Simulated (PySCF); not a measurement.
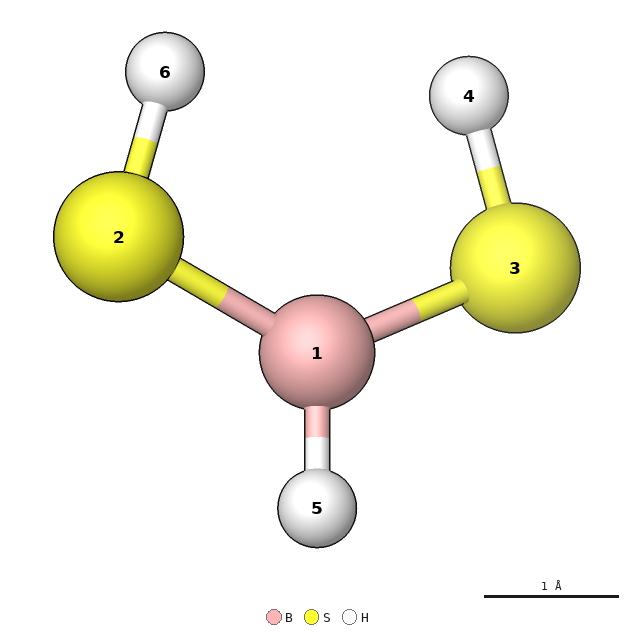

The view is orthographic, and the bar gives the scale. The computed structure is the end point of a PBE0-D4/def2-TZVP optimisation. No frequency run is at hand to confirm it as a minimum.

Write Cartesian coordinates in Å in the frame of the picture: x to the right, y up, z towards the viewer, origin at the mean of the atomic positions.

```xyz
6
BH3S2
B    0.00  -0.73   0.15
S   -1.49   0.14   0.59
S    1.49  -0.09  -0.60
H    1.14   1.20  -0.71
H    0.00  -1.90   0.38
H   -1.14   1.38   0.20
```

Run time: the PBE0-D4/def2-TZVP run behind this (6 atoms in its input) took 1.8 min (wall time) on 4 threads of Arm Neoverse V2. The host was shared with other jobs.
